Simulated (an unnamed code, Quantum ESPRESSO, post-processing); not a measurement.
# Charging Ti2CS2 MXene, 1 layer, part 4 of 6

How does the Fermi level of Ti2CS2 MXene, 1 layer move as charge is added against a counter-electrode?

Quantum ESPRESSO 7.5; plane-wave DFT, PBEsol, GBRV ultrasoft pseudopotentials; geometry by the unnamed code with PAW datasets.

So far. Step 5 (Self-consistent run): The electrode's potential over the Fermi level goes from 4.622 to 6.209 eV, the far face's from 6.202 to 6.211 eV. Step 6 (Ground state: charge 0.0125 e): The electrode's potential over the Fermi level goes from 6.209 to 7.796 eV, the far face's from 6.211 to 6.207 eV.

### Step 7. SCF with pw.x: charge 0.025 e

Input file q4.in:

```
&control
  prefix = 'q4'
  outdir = './out'
  pseudo_dir = './pseudo'
  calculation = 'scf'
  tprnfor = .true.
/
&system
  ibrav = 0
  nat = 5
  ntyp = 3
  ecutwfc = 40
  ecutrho = 200
  occupations = 'smearing'
  smearing = 'fd'
  degauss = 0.004
  assume_isolated = 'esm'
  esm_bc = 'bc3'
  tot_charge = 0.025
/
&electrons
  conv_thr = 1e-08
  mixing_beta = 0.4
  electron_maxstep = 120
  mixing_mode = 'local-TF'
  startingpot = 'file'
/
ATOMIC_SPECIES
  S   32.0600  s_pbesol_v1.4.uspp.F.UPF
  Ti  47.8670  ti_pbesol_v1.4.uspp.F.UPF
  C   12.0110  c_pbesol_v1.2.uspp.F.UPF
CELL_PARAMETERS angstrom
  3.19745650607631 0.00000000000000 0.00000000000000
  -1.59872825303815 2.76907856175791 0.00000000000000
  0.00000000000000 0.00000000000000 21.90849201660000
ATOMIC_POSITIONS crystal
  S   0.333333333333 0.666666666667 -0.080271726951
  Ti  0.666666666667 0.333333333333 -0.009853191024
  C   -0.000000000000 -0.000000000000 0.045644373018
  Ti  0.333333333333 0.666666666667 0.101141967583
  S   0.666666666667 0.333333333333 0.171560529416
K_POINTS automatic
  24 24 1 0 0 0
```

Command:

```bash
$ cp -r out/q3.save out/q4.save
$ OMP_NUM_THREADS=1 mpirun -n 4 pw.x -nk 4 -in q4.in > q4.out
```

What it wrote:

```text
[banner, memory and clock lines left out]
Program PWSCF v.7.5 starts
[...]
Message from routine setup:
[...]
number of electrons       =        39.98
     number of Kohn-Sham states=           24
     kinetic-energy cutoff     =      40.0000  Ry
     charge density cutoff     =     200.0000  Ry
[...]
number of k points=    61  Fermi-Dirac smearing, width (Ry)=  0.0040
[...]
Dense  grid:    62569 G-vectors     FFT dimensions: (  27,  27, 192)
[...]
The initial density is read from file :
[...]
negative rho (up, down):  5.735E-03 0.000E+00
     Starting wfcs are   32 randomized atomic wfcs
[...]
negative rho (up, down):  5.490E-03 0.000E+00
[...]
estimated scf accuracy    <       0.07825529 Ry
[...]
negative rho (up, down):  5.188E-03 0.000E+00
[...]
estimated scf accuracy    <       0.04030983 Ry
[...]
negative rho (up, down):  5.117E-03 0.000E+00
[...]
estimated scf accuracy    <       0.00152313 Ry
[...]
negative rho (up, down):  5.104E-03 0.000E+00
[...]
estimated scf accuracy    <       0.00625605 Ry
[...]
negative rho (up, down):  5.094E-03 0.000E+00
[...]
estimated scf accuracy    <       0.00239987 Ry
[...]
negative rho (up, down):  5.084E-03 0.000E+00
[...]
estimated scf accuracy    <       0.00283652 Ry
[...]
negative rho (up, down):  5.051E-03 0.000E+00
[...]
estimated scf accuracy    <       0.00222475 Ry
[...]
negative rho (up, down):  5.038E-03 0.000E+00
[...]
estimated scf accuracy    <       0.00084516 Ry
[...]
negative rho (up, down):  5.058E-03 0.000E+00
[...]
estimated scf accuracy    <       0.00058941 Ry
[...]
negative rho (up, down):  5.185E-03 0.000E+00
[...]
estimated scf accuracy    <       0.00049354 Ry
[...]
negative rho (up, down):  5.290E-03 0.000E+00
[...]
estimated scf accuracy    <       0.00062652 Ry
[...]
negative rho (up, down):  5.264E-03 0.000E+00
[...]
estimated scf accuracy    <       0.00001372 Ry
[...]
negative rho (up, down):  5.293E-03 0.000E+00
[...]
estimated scf accuracy    <       0.00008398 Ry
[...]
negative rho (up, down):  5.311E-03 0.000E+00
[...]
estimated scf accuracy    <       0.00007975 Ry
[...]
negative rho (up, down):  5.303E-03 0.000E+00
[...]
estimated scf accuracy    <       0.00013816 Ry
[...]
negative rho (up, down):  5.363E-03 0.000E+00
[...]
estimated scf accuracy    <       0.00037145 Ry
[...]
negative rho (up, down):  5.496E-03 0.000E+00
[...]
estimated scf accuracy    <       0.00048626 Ry
[...]
negative rho (up, down):  5.388E-03 0.000E+00
[...]
estimated scf accuracy    <       0.00001036 Ry
[...]
negative rho (up, down):  5.387E-03 0.000E+00
[...]
estimated scf accuracy    <       0.00000709 Ry
[...]
negative rho (up, down):  5.560E-03 0.000E+00
[...]
estimated scf accuracy    <       0.00000339 Ry
[...]
negative rho (up, down):  5.626E-03 0.000E+00
[...]
estimated scf accuracy    <       0.00003331 Ry
[...]
negative rho (up, down):  5.655E-03 0.000E+00
[...]
estimated scf accuracy    <       0.00000075 Ry
[...]
negative rho (up, down):  5.702E-03 0.000E+00
[...]
estimated scf accuracy    <       0.00000063 Ry
[...]
negative rho (up, down):  5.743E-03 0.000E+00
[...]
estimated scf accuracy    <       0.00000633 Ry
[...]
negative rho (up, down):  5.746E-03 0.000E+00
[...]
estimated scf accuracy    <       0.00000238 Ry
[...]
negative rho (up, down):  5.763E-03 0.000E+00
[...]
estimated scf accuracy    <       0.00000150 Ry
[...]
negative rho (up, down):  5.759E-03 0.000E+00
[...]
estimated scf accuracy    <       0.00000007 Ry
[...]
negative rho (up, down):  5.757E-03 0.000E+00
[...]
estimated scf accuracy    <       0.00000003 Ry
[...]
negative rho (up, down):  5.754E-03 0.000E+00
[...]
estimated scf accuracy    <       0.00000001 Ry
[...]
negative rho (up, down):  5.760E-03 0.000E+00
[...]
the Fermi energy is    -9.3923 ev
!    total energy              =    -298.18179966 Ry
     estimated scf accuracy    <          1.9E-09 Ry
     smearing contrib. (-TS)   =      -0.00090842 Ry
     internal energy E=F+TS    =    -298.18089124 Ry
[...]
one-electron contribution =  -21446.22933189 Ry
     hartree contribution      =   10710.32690879 Ry
     xc contribution           =     -56.01599324 Ry
     ewald contribution        =   10493.73752510 Ry
     convergence has been achieved in  30 iterations
     negative rho (up, down):  5.760E-03 0.000E+00
[...]
Total force =     0.016379     Total SCF correction =     0.000142
[...]
```

Numbers from this step:

| Property | Result |
| --- | --- |
| Fermi energy | -9.392 eV |
| vacuum line at the lower end of the cell, over the Fermi level | 6.214 eV |
| slope of the potential above | 0.5103 eV/Å |
| vacuum line at the upper end of the cell, over the Fermi level | 9.392 eV |

The electrode's potential over the Fermi level goes from 7.796 to 9.392 eV, the far face's from 6.207 to 6.214 eV.

### Step 8. Self-consistent run: charge 0.0499 e

q5.in is the input of step 7 with these lines changed:

```diff
@@ -1,3 +1,3 @@
 &control
-  prefix = 'q4'
+  prefix = 'q5'
   outdir = './out'
@@ -18,3 +18,3 @@
   esm_bc = 'bc3'
-  tot_charge = 0.025
+  tot_charge = 0.0499
 /
```

Command:

```bash
$ cp -r out/q4.save out/q5.save
$ OMP_NUM_THREADS=1 mpirun -n 4 pw.x -nk 4 -in q5.in > q5.out
```

What it wrote:

```text
[banner, memory and clock lines left out]
Program PWSCF v.7.5 starts
[...]
Message from routine setup:
[...]
number of electrons       =        39.95
     number of Kohn-Sham states=           24
     kinetic-energy cutoff     =      40.0000  Ry
     charge density cutoff     =     200.0000  Ry
[...]
number of k points=    61  Fermi-Dirac smearing, width (Ry)=  0.0040
[...]
Dense  grid:    62569 G-vectors     FFT dimensions: (  27,  27, 192)
[...]
The initial density is read from file :
[...]
negative rho (up, down):  5.757E-03 0.000E+00
     Starting wfcs are   32 randomized atomic wfcs
[...]
negative rho (up, down):  5.267E-03 0.000E+00
[...]
estimated scf accuracy    <       0.36230013 Ry
[...]
negative rho (up, down):  5.212E-03 0.000E+00
[...]
estimated scf accuracy    <       0.16504989 Ry
[...]
negative rho (up, down):  5.441E-03 0.000E+00
[...]
estimated scf accuracy    <       0.01245579 Ry
[...]
negative rho (up, down):  5.289E-03 0.000E+00
[...]
estimated scf accuracy    <       0.02148144 Ry
[...]
negative rho (up, down):  5.078E-03 0.000E+00
[...]
estimated scf accuracy    <       0.00877804 Ry
[...]
negative rho (up, down):  5.002E-03 0.000E+00
[...]
estimated scf accuracy    <       0.02414481 Ry
[...]
negative rho (up, down):  4.981E-03 0.000E+00
[...]
estimated scf accuracy    <       0.01546011 Ry
[...]
negative rho (up, down):  4.784E-03 0.000E+00
[...]
estimated scf accuracy    <       0.01269038 Ry
[...]
negative rho (up, down):  4.618E-03 0.000E+00
[...]
estimated scf accuracy    <       0.00550764 Ry
[...]
negative rho (up, down):  4.528E-03 0.000E+00
[...]
estimated scf accuracy    <       0.00174158 Ry
[...]
negative rho (up, down):  4.510E-03 0.000E+00
[...]
estimated scf accuracy    <       0.00072277 Ry
[...]
negative rho (up, down):  4.502E-03 0.000E+00
[...]
estimated scf accuracy    <       0.00132226 Ry
[...]
negative rho (up, down):  5.793E-03 0.000E+00
[...]
estimated scf accuracy    <       0.00000344 Ry
[...]
negative rho (up, down):  5.794E-03 0.000E+00
[...]
estimated scf accuracy    <       0.00000038 Ry
[...]
negative rho (up, down):  5.793E-03 0.000E+00
[...]
estimated scf accuracy    <       0.00000037 Ry
[...]
negative rho (up, down):  5.796E-03 0.000E+00
[...]
estimated scf accuracy    <       0.00000007 Ry
[...]
negative rho (up, down):  5.795E-03 0.000E+00
[...]
estimated scf accuracy    <       0.00000012 Ry
[...]
negative rho (up, down):  5.799E-03 0.000E+00
[...]
estimated scf accuracy    <       0.00000003 Ry
[...]
negative rho (up, down):  5.798E-03 0.000E+00
[...]
estimated scf accuracy    <       0.00000008 Ry
[...]
negative rho (up, down):  5.797E-03 0.000E+00
[...]
estimated scf accuracy    <       0.00000005 Ry
[...]
negative rho (up, down):  5.796E-03 0.000E+00
[...]
estimated scf accuracy    <       0.00000001 Ry
[...]
negative rho (up, down):  5.802E-03 0.000E+00
[...]
the Fermi energy is   -12.5827 ev
!    total energy              =    -298.16169490 Ry
     estimated scf accuracy    <          2.9E-09 Ry
     smearing contrib. (-TS)   =      -0.00092386 Ry
     internal energy E=F+TS    =    -298.16077104 Ry
[...]
one-electron contribution =  -21436.89717197 Ry
     hartree contribution      =   10700.99897230 Ry
     xc contribution           =     -56.00009646 Ry
     ewald contribution        =   10493.73752510 Ry
     convergence has been achieved in  53 iterations
     negative rho (up, down):  5.802E-03 0.000E+00
[...]
Total force =     0.016580     Total SCF correction =     0.000140
[...]
```

This step gave:

* Fermi energy: -12.58 eV
* vacuum line at the lower end of the cell, over the Fermi level: 6.219 eV
* slope of the potential above: 1.018 eV/Å
* vacuum line at the upper end of the cell, over the Fermi level: 12.58 eV

The electrode's potential over the Fermi level goes from 9.392 to 12.582 eV, the far face's from 6.214 to 6.219 eV.

Gauss's law asks for a slope of 180.95 q/A = 1.020 eV/Å in the gap; the run gives 1.018.

Each curve counts from the Fermi level of its own run.

The potential energy (potential at -0.025 e) oscillates, so the rows of the table below give means over windows of 2.5 Å about each position, cut where the curve ends. Its maxima inside the range that stand out by 2 % of the span (Å: eV): -1.0: -4.30, 0.6: -5.84, 1.5: -5.89, 3.1: -4.41, 5.6: 5.61. Its minima: -1.7: -12.7, -0.2: -16.0, 1.0: -8.19, 2.2: -15.9, 3.8: -12.7.

The runs together. The potential energy by z; means over each step:

| z (Å) | potential at -0.025 e (eV) | potential at -0.0125 e (eV) | potential at 0 e (eV) | potential at 0.0125 e (eV) | potential at 0.025 e (eV) | potential at 0.0499 e (eV) |
| --- | --- | --- | --- | --- | --- | --- |
| -10.0 | 6.20 | 6.20 | 6.21 | 6.21 | 6.21 | 6.22 |
| -7.5 | 6.20 | 6.20 | 6.21 | 6.21 | 6.21 | 6.22 |
| -5.0 | 6.19 | 6.19 | 6.20 | 6.20 | 6.20 | 6.21 |
| -2.5 | -1.50 | -1.50 | -1.49 | -1.50 | -1.49 | -1.49 |
| 0.0 | -9.15 | -9.15 | -9.14 | -9.14 | -9.14 | -9.13 |
| 2.5 | -9.69 | -9.68 | -9.66 | -9.66 | -9.64 | -9.62 |
| 5.0 | 1.50 | 1.64 | 1.79 | 1.93 | 2.08 | 2.38 |
| 7.5 | 4.81 | 5.50 | 6.21 | 6.91 | 7.63 | 9.06 |
| 10.0 | 3.64 | 4.92 | 6.21 | 7.50 | 8.80 | 11.4 |

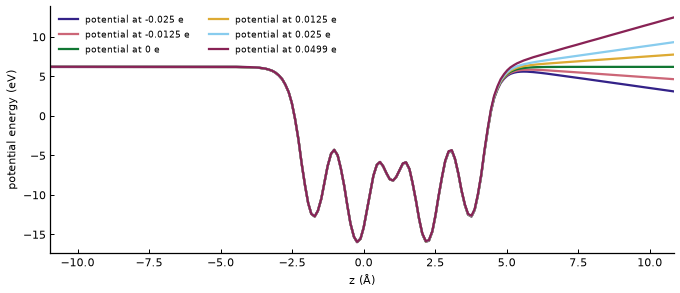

Potential energy, plotted against z.

### Step 9. Potential against charge, and the capacitance

This step gave:

| Property | Result |
| --- | --- |
| mean capacitance (straight-line fit) | 1.421 μF/cm² |
| effective gap ε₀/C | 6.231 Å |

Electrode's potential less the Fermi level against charge of the slab:

| charge of the slab (1e13 e/cm²) | electrode's potential less the Fermi level (eV) |
| --- | --- |
| -2.82 | 3.05 |
| -1.41 | 4.62 |
| 0.00 | 6.21 |
| 1.41 | 7.80 |
| 2.82 | 9.39 |
| 5.64 | 12.6 |

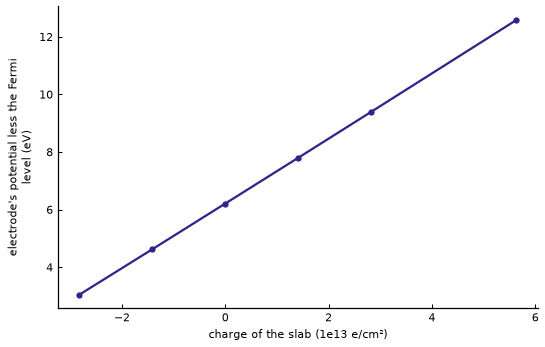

Electrode's potential less the Fermi level against charge of the slab.

Table of differential capacitance by charge of the slab:

| charge of the slab (1e13 e/cm²) | differential capacitance (μF/cm²) |
| --- | --- |
| -2.12 | 1.43 |
| -0.71 | 1.43 |
| 0.71 | 1.42 |
| 2.12 | 1.42 |
| 4.23 | 1.41 |

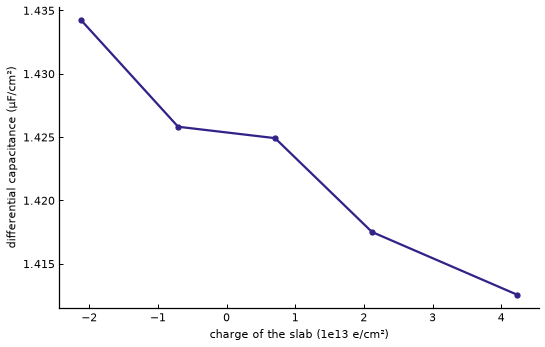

Differential capacitance, plotted against charge of the slab.

(Continued in part 5 of 6.)

[Logs are printed without paths, hosts, clocks, repeated set-up lines and the standing remarks that a program may print on its own settings, such as how far it seeks lower states.]

[Hosts, paths, dates, database ids (printed as entryN), source tags and the programs' standing remarks are cut or masked in the printed files.]

[Maps of the electrostatic potential energy from the unnamed code leave out the sawtooth potential of an applied field or a dipole correction, so their vacuum need not be flat; planar profiles and work functions include it.]
